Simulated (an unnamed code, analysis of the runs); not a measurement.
# Transmission past a defect: (4,1) C nanotube, B in place of one C, part 4 of 4

What does the defect do to the conductance?

unnamed code; DFT PBE, plane waves, PAW; relaxation of a wire's period (the session's first sound run).

So far, channels at the energy nearest the Fermi level, one spin: step 3 (the perfect wire) 4.

## 5. Transmission between the leads

This step: DFT PBE, plane waves, PAW; transmission of a junction in a wire (unnamed code).

The cell is now read as a scatterer between two semi-infinite leads, named by two sites one period apart. The scattering states in its self-consistent potential are matched to the leads' states at each energy. One point across is taken, as for a wire in vacuum.

input.yaml

```yaml
crystal:
  lattice:
    - [10.388, 0.0, 0.0]
    - [0.0, 10.378, 0.0]
    - [0.0, 0.0, 26.003329618]
  atoms:
    - { symbol: C, position: [0.40933954, 0.657144128, 0.99969026] }
    - { symbol: C, position: [0.681276657, 0.499981485, 0.000308108] }
    - { symbol: C, position: [0.326738777, 0.446494002, 0.017548294] }
    - { symbol: C, position: [0.540329085, 0.67690504, 0.018165744] }
    - { symbol: C, position: [0.336642385, 0.578721075, 0.036023806] }
    - { symbol: C, position: [0.513524561, 0.319014888, 0.035405977] }
    - { symbol: C, position: [0.386946275, 0.358100108, 0.053881921] }
    - { symbol: C, position: [0.679248835, 0.47292257, 0.053263245] }
    - { symbol: C, position: [0.566235136, 0.668904861, 0.071119234] }
    - { symbol: C, position: [0.6130245, 0.358102658, 0.071739259] }
    - { symbol: C, position: [0.350197, 0.602221698, 0.08897537] }
    - { symbol: C, position: [0.663323254, 0.578729179, 0.089595381] }
    - { symbol: C, position: [0.36707619, 0.376555455, 0.106832154] }
    - { symbol: C, position: [0.459634331, 0.676901674, 0.107451246] }
    - { symbol: C, position: [0.318688599, 0.499980677, 0.125308108] }
    - { symbol: C, position: [0.590625716, 0.342818034, 0.12469026] }
    - { symbol: C, position: [0.459636172, 0.323057122, 0.143165744] }
    - { symbol: C, position: [0.67322648, 0.553468159, 0.142548294] }
    - { symbol: C, position: [0.486440695, 0.680947274, 0.160405977] }
    - { symbol: C, position: [0.663322871, 0.421241087, 0.161023806] }
    - { symbol: C, position: [0.320716421, 0.527039592, 0.178263245] }
    - { symbol: C, position: [0.613018981, 0.641862054, 0.178881921] }
    - { symbol: C, position: [0.386940756, 0.641859504, 0.196739259] }
    - { symbol: C, position: [0.433730121, 0.331057301, 0.196119234] }
    - { symbol: C, position: [0.336642002, 0.421232983, 0.214595381] }
    - { symbol: C, position: [0.649768256, 0.397740464, 0.21397537] }
    - { symbol: C, position: [0.540330926, 0.323060488, 0.232451246] }
    - { symbol: C, position: [0.632889066, 0.623406707, 0.231832154] }
    - { symbol: C, position: [0.4091615832, 0.6569145658, 0.2497748818] }
    - { symbol: C, position: [0.6820468184, 0.5001728087, 0.2501641072] }
[... 76 atom lines left out ...]
    - { symbol: C, position: [0.386940756, 0.641859504, 0.946739259] }
    - { symbol: C, position: [0.433730121, 0.331057301, 0.946119234] }
    - { symbol: C, position: [0.336642002, 0.421232983, 0.964595381] }
    - { symbol: C, position: [0.649768256, 0.397740464, 0.96397537] }
    - { symbol: C, position: [0.540330926, 0.323060488, 0.982451246] }
    - { symbol: C, position: [0.632889066, 0.623406707, 0.981832154] }
kpoints:
  mp_grid: { grid: [1, 1, 4] }
scf:
  occupations: { method: fermi_dirac, width: 0.05 }
hamiltonian:
  xc: pbe
output:
  transmission:
    e_range: [-1.26, 1.26]
    de: 0.035
    kmesh: [1, 1]
    reduced_basis: true
    leads: [[84, 0]]
  dos: { projected: true, e_range: [-4, 3] }
  write_potential: true
  write_density: true
  volumetric_format: npy
  elf: true
basis:
  ecutwfc: "350 eV"
```

Atom lines that are left out differ too.

Run with:

```bash
dft run input.yaml --threads 4 --pin off --max-ram 16384MiB --backend cpu --events-out ev --progress --plain --runs-dir out
```

Numbers of over 12 decimals in the logs are rounded to 6 here.

Log:

```text
[...]
Crystal: 112 atoms, lattice volume = 2803.332 Å³
Basis set: ecut = 350 eV, 41663 PW (Γ)
Bands: 336, of which v1, the nominal top of the filled ones, is band 224 counted from 1 (223 counted from 0)
Symmetry: 1 space group operations
[...]
k-points: 3 of 4 (time reversal used)
[...]
SCF iter   1: F=—  HF=-27941.464365 eV  |F-HF|=—  |Δ(HF+E_count)|=         —  Δρ=6.75e-3  dr2=8.34e-1  ethr=1.77e-3  ⟨swp⟩=7.7  Hψ=5149  notcnv=0  defer=266
[...]
SCF iter   7: F=-27941.419164 eV  HF=-27941.419164 eV  |F-HF|=4.68e-8  |Δ(HF+E_count)|=   1.25e-6  Δρ=1.93e-6  dr2=9.52e-8  ethr=2.24e-11  ⟨swp⟩=31.7  Hψ=8922  notcnv=0
SCF 1 converged in 7 iterations: F = -27941.419164 eV  dr2 = 9.52e-8
[...]
transmission: 12 of 56 steps passed
transmission: 17 of 56 steps passed
[...]
transmission: 56 of 56 steps passed
WARN: The output density's exchange-correlation potential varies sharply where the density is thin. Do not read a vacuum level from v_tot or v_xc, or from such a field of the output density. On a cell that repeats whose density bears no net charge and no dipole along the vacuum's axis use v_es (v_loc + v_h of the components); under efield.dipole_correction with no amplitude use v_es + v_field, which holds any externa [...]
SCF converged after 7 iterations
Free energy (F): -27941.419164 eV
[...]
Internal energy: -27941.298779 eV  (E = F + TS)
E sigma→0 (E₀):  -27941.358971 eV
Entropy (-TS):   -0.120385 eV (-1.075 meV/atom)
Fermi energy:    -0.809610 eV
[...]
--- Band table (eV) ---
  k-point 0: bands = [... 220 lower, -1.1357, -1.0723, -1.0380, -0.9432, -0.6972, -0.6403, -0.3497, -0.2584, ... 108 higher]
  k-point 1: bands = [... 220 lower, -1.1901, -1.0097, -0.9219, -0.8565, -0.7579, -0.4682, -0.3674, -0.3270, ... 108 higher]
  k-point 2: bands = [... 220 lower, -1.2335, -1.1613, -0.6984, -0.6797, -0.6483, -0.5685, -0.5506, -0.4377, ... 108 higher]
--- Transmission ---
  basis      : 793 plane waves across, 56 finite elements along
  points     : 1, standing for a mesh of 1 x 1
[...]
crystal 0  : C28, at the sites [84, 0], period 6.5009 Å, over 13.70 Å; its Hamiltonian steps by up to 2566.8 meV: too much for a lead, lay more layers or, if its atoms are ordered, name the step of that order
[...]
filled         : 28.2 meV over the level at which it is neutral
    channels       : 4.000000e0 a spin
[...]
junction   : crystal 0 to crystal 0, -2.55 to 16.95 Å
    transmission   : 3.324248e0 a spin
    conductance    : 2.3905e14 S/m² at 300 K (2.3904e14 on every other energy)
    error estimate : 0.0 % from the energy spacing and 0.0 % from band edges of the leads and from resonances (wavevectors taken as independent; lower de), 14.1 % from the steps of its leads' Hamiltonians or their offsets (lay more layers), 0.1 % from the distance to neutral
    resistance     : 7.0487e-4 Ω µm² beyond half of each lead's own
```

The job ended after 35 min (4 threads of Arm Neoverse V1, shared host; peak memory 8.8 GiB).

Numbers from this step:

* energy at zero smearing: -27941.3590 eV
* transmission at the energy nearest the Fermi level, one spin: 3.324
* step of the lead's Hamiltonian: 2567 meV
* conductance of the junction: 3.326 G₀

The transmission, one spin by energy, zero at the Fermi level:

```tsv
energy (eV)	transmission, one spin
-1.190	1.37
-1.085	1.05
-1.015	1.22
-0.910	1.41
-0.805	1.54
-0.700	1.63
-0.595	1.69
-0.490	1.69
-0.420	2.88
-0.385	0.912
-0.315	2.88
-0.245	3.39
-0.210	3.38
-0.105	3.34
0.000	3.32
0.105	3.32
0.210	3.31
0.315	1.63
0.350	3.22
0.385	2.95
0.455	1.87
0.490	1.15
0.595	1.86
0.700	1.84
0.805	1.80
0.910	1.77
1.015	2.67
1.085	3.15
1.190	3.40
```

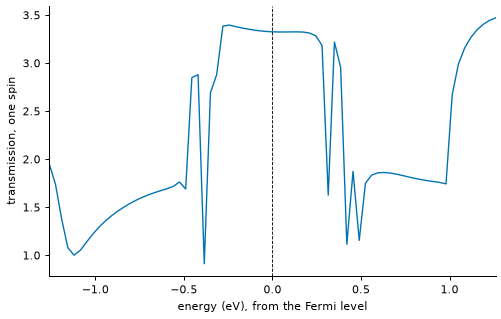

Transmission, one spin, plotted against energy.

Open channels of the lead, one spin against energy, zero at the Fermi level:

```tsv
energy (eV)	open channels of the lead, one spin
-1.2600	2
-1.0150	2
-0.7350	2
-0.4900	3
-0.2450	4
0.0000	4
0.2450	4
0.4900	2
0.7350	2
1.0150	4
1.2600	4
```

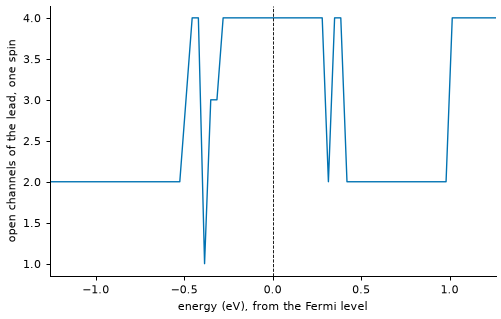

Open channels of the lead, one spin against energy.

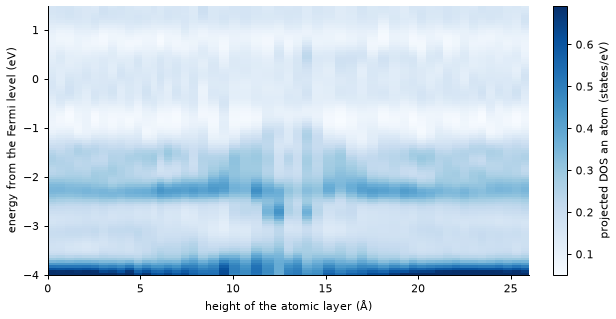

Projected DOS an atom over height of the atomic layer and energy from the Fermi level.  broadened by a Gaussian of 0.15 eV, since few k-points sample the long cell.

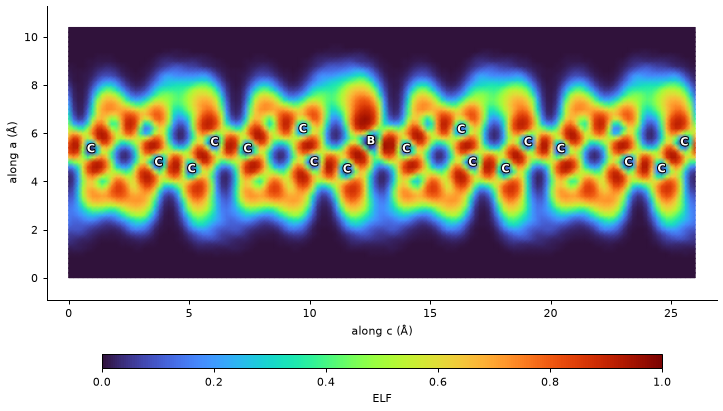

ELF in the ca plane at fractional y = 0.321, with atoms of C and B within 0.2 Å of it. It is the smooth field of the valence electrons, not physical close to the nuclei.

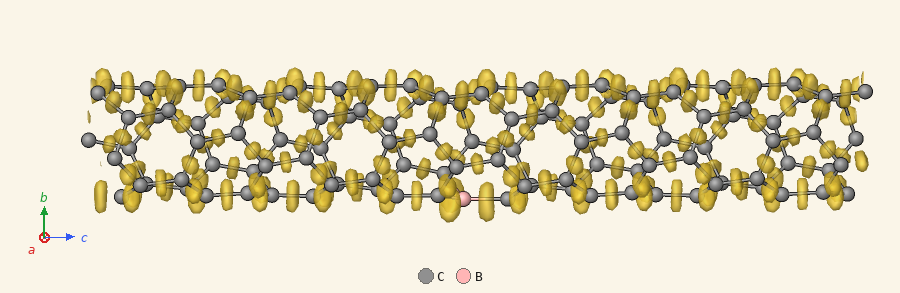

Surface of ELF = 0.85.

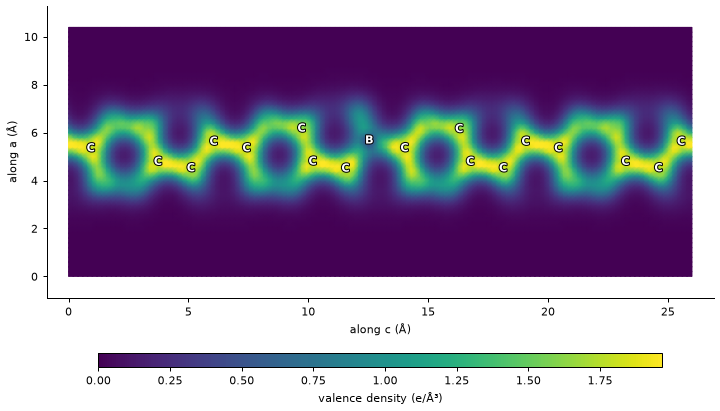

Valence density in the ca plane at fractional y = 0.321, with atoms of C and B within 0.2 Å of it. It is the smooth field of the valence electrons, not physical close to the nuclei.

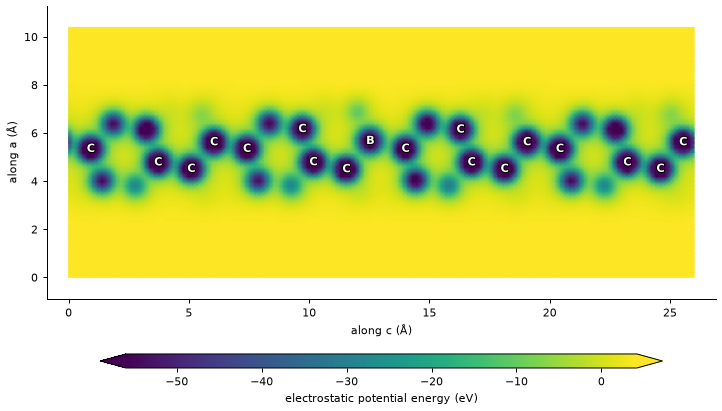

Electrostatic potential energy in the ca plane at fractional y = 0.321, with atoms of C and B within 0.2 Å of it. With pseudopotentials it is smooth inside the atoms' cores, unlike the true potential.

By hand: the program gives 2.3905 × 10^14 S/m² over the cell's cross-section of 107.81 Å² = 1.078 × 10^-18 m², so one cell conducts 2.577 × 10^-4 S. Divided by G0 = 2e²/h = 7.748 × 10^-5 S this is 3.33 G0, a resistance of 3.88 kΩ.

The conductance is 3.33 G₀, with 4 channels a spin open in the lead. The lead that this run cuts from its own cell is not the perfect wire: it conducts 4.00 G₀ against 4.00 G₀ and steps by 2567 meV, through another magnetic order, a shifted level or moved atoms, so the run fails as a measure of the defect. The lead's Hamiltonian steps by 2566.8 meV, which the program calls too much for a lead. The largest term of the program's error estimate is 14 %, from the steps of its leads' Hamiltonians or their offsets.

## 6. Conductance and thermopower from T(E)

This step: Landauer integrals over the computed T(E), interpolated linearly between its energies (analysis of the runs above).

Conductance and thermopower are moments of T(E) over the thermal window; sliding the window along E stands for a gate that leaves T(E) rigid.

This step gave:

```
conductance at 300 K, interpolated from T(E) : 3.326 G₀
thermopower at 300 K                         : 0.2053 μV/K
Lorenz number over L0                        : 1.001
```

T(E) held rigid; rough near sharp steps of T(E). Conductance at 300 K against shift of the leads' level:

```tsv
shift of the leads' level (eV)	conductance at 300 K (G₀)
-0.900	1.42
-0.750	1.59
-0.600	1.70
-0.500	1.98
-0.350	2.44
-0.200	3.36
-0.050	3.33
0.050	3.32
0.200	3.27
0.350	2.57
0.500	1.59
0.600	1.83
0.750	1.82
0.900	1.79
```

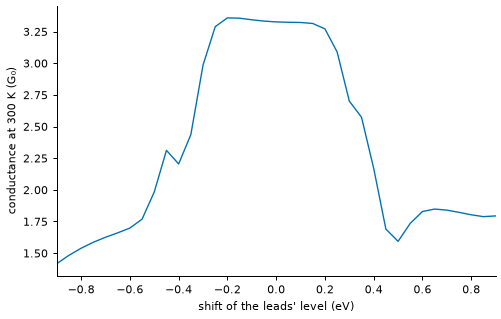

Conductance at 300 K against shift of the leads' level.

T(E) held rigid; rough near sharp steps of T(E). Thermopower at 300 K against shift of the leads' level:

```tsv
shift of the leads' level (eV)	thermopower at 300 K (μV/K)
-0.8	-4.91
-0.6	-4.74
-0.4	0.928
-0.2	-1.42
0.0	0.205
0.2	4.63
0.4	34.4
0.6	-4.07
0.8	1.30
```

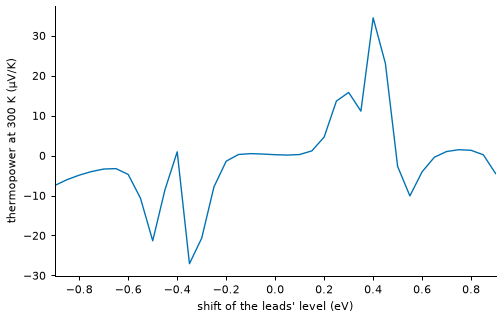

Thermopower at 300 K, plotted against shift of the leads' level.

The two levels move by half the bias each and T(E) is held rigid. Current from the zero-bias T(E) against bias:

```tsv
bias (V)	current from the zero-bias T(E) (μA)
0.000	0
0.100	25.8
0.200	51.6
0.300	77.4
0.400	103
0.500	129
0.600	152
0.700	173
0.800	191
0.900	207
1.000	222
1.100	235
1.200	249
1.300	262
1.400	276
1.500	289
1.600	302
1.700	315
1.800	328
1.900	340
```

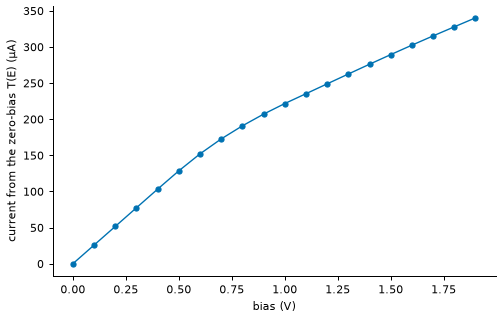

Current from the zero-bias T(E) against bias.

By hand, Mott's formula: S = −(π²k²T/3e) d ln T/dE, and π²k²T/3e = 7.33 μV/K × eV at 300 K. The computed T is 3.33 at -0.070 eV and 3.32 at +0.070 eV, so d ln T/dE ≈ -0.0253 per eV and S ≈ 0.185 μV/K, against 0.205 from the integrals.

The thermopower is 0.205 μV/K. The Lorenz ratio is 1.00, where the Wiedemann-Franz law gives 1. Moving the level by up to 0.1 eV either way gives 0.11 to 0.47 μV/K.

## 7. What came out

```
conductance of the perfect wire  : 4.00 G₀
conductance, B in place of one C : 3.33 G₀ (on a lead unlike the perfect wire, no measure of the defect)
thermopower, B in place of one C : 0.205 μV/K
```

**Reading.** The lead that this run cuts from its own cell is not the perfect wire: it conducts 4.00 G₀ against 4.00 G₀ and steps by 2567 meV, through another magnetic order, a shifted level or moved atoms, so the run fails as a measure of the defect. Transport is coherent and elastic here: the atoms are frozen, so scattering by vibrations plays no part. The free region is short: held atoms still bear up to 0.5 eV/Å after a relaxation. In 1 run the program finds the step of the lead's Hamiltonian too large, so longer leads may change the transmission. One term of the program's error estimate for a conductance, of a junction or of the perfect wire, reaches 14 % in this session. A cutoff under the files' recommended one was taken to save time; its effect on T(E) was not tested here. A cell with an odd number of electrons ran without spin; a level of the scatterer near the Fermi level could split if spin were allowed.

[Logs are printed without paths, hosts, clocks, repeated set-up lines and the standing remarks that a program may print on its own settings, such as how far it seeks lower states.]

[Hosts, paths, dates, database ids (printed as entryN), source tags and the programs' standing remarks are cut or masked in the printed files.]
